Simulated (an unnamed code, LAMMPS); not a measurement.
# Settings and their price: amorphous film on crystalline SiC with 20 % Si on C sites, (100) (160 atoms)

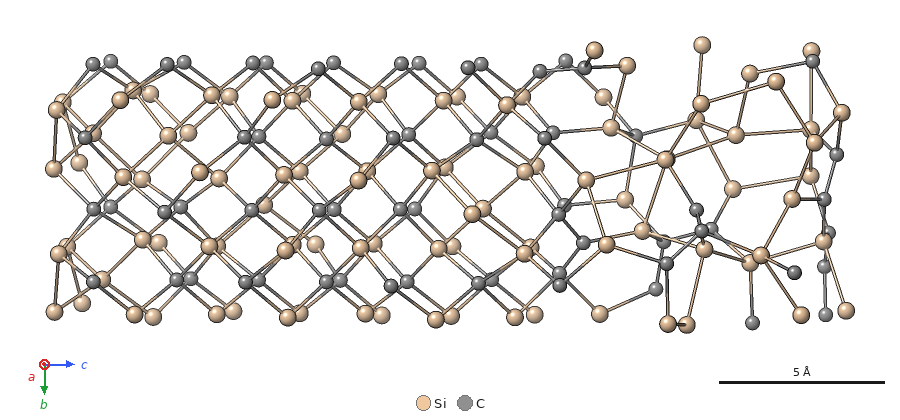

The cell (silicon light orange, carbon grey). Some periodic images of atoms are drawn too.

The cell holds 160 atoms: 96 Si and 64 C. Its edges and angles: a = 8.720 Å, b = 8.720 Å, c = 34.149 Å, α = 90.0°, β = 90.0°, γ = 90.0°. It derives from SiC (zincblende SiC). A 2 x 2 x 5 block of zincblende SiC (a = 4.36 Å), 20 % of C replaced at random by Si with its (100) planes normal to z; the lower 60 % held fixed, the rest melted at 5000 K for 10 ps and cooled to 300 K at 200 K/ps with the Erhart-Albe potential (Erhart and Albe, Phys. Rev. B 71, 035211 (2005)); then all atoms free for 10 ps at 300 K, under 12 Å of vacuum. Regions: crystal, 96 atoms (56 Si and 40 C); amorphous, 64 atoms (40 Si and 24 C). Vacuum lies along c.

Geometry: as built.

Reference run: Kohn-Sham DFT, PBE, PAW (set soft_2), plane waves (unnamed code), cutoff 420 eV, k-mesh 2×2×1, fermi-dirac smearing of 0.025 eV.

```
r.m.s. force component                           : 0.7636 eV/Å
spacing of highest filled and lowest empty level : 0.0134 eV
SCF cycles                                       : 18
time                                             : 5.2 min on 4 threads of Intel Xeon Platinum 8488C (Sapphire Rapids), shared host
```

Q: Estimate how much each variant changes the results, and its time and memory.
- Γ point alone
- support functions low
- support functions medium
- cutoff 250 eV

Differences are against the plane-wave reference (Kohn-Sham DFT, PBE, PAW (set soft_2), plane waves), whose r.m.s. force component is 0.764 eV/Å. Energies are set beside the reference only for runs with its functional, potentials and electron count. Times are for 4 threads of Intel Xeon Platinum 8488C (Sapphire Rapids), shared host. The reference's time includes the DOS, ELF and grids, which some other runs skip.

```csv
run,"Δ force, r.m.s. (meV/Å)",share of r.m.s. force (%),Δ energy (meV/atom),cycles,time,host memory (GiB)
reference,-,-,-,18,5.2 min,7.3
Γ point alone,141,18.5,8.39,19,46 s,3.4
support functions low,0.477,0.0625,-1.47,22,4.1 min,5.2
support functions medium,0.43,0.0563,-1.47,25,6.1 min,5.2
cutoff 250 eV,99.7,13.1,215,18,2 min,5.6
```

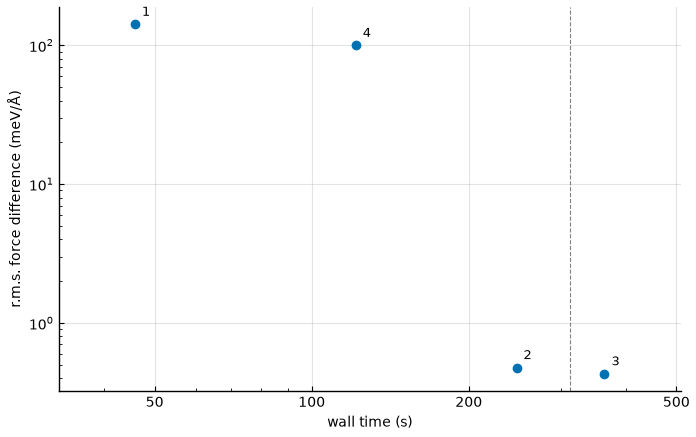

Force difference from the reference against wall time; the dashed line marks the reference's time. Points: 1 Γ point alone; 2 support functions low; 3 support functions medium; 4 cutoff 250 eV.

Among numerical settings the force difference runs from 0.43 meV/Å (support functions medium) to 141 meV/Å (Γ point alone). Differences between support functions and plane waves include what basis error the plane-wave run still has. The slab bears a dipole and has periodic images along its normal, so a spurious field crosses the vacuum. The main run has no spin polarisation, so any moments at edges, vacancies or dangling bonds can't form in it.

[Logs are printed without paths, hosts, clocks, repeated set-up lines and the standing remarks that a program may print on its own settings, such as how far it seeks lower states.]

[Hosts, paths, dates, database ids (printed as entryN), source tags and the programs' standing remarks are cut or masked in the printed files.]
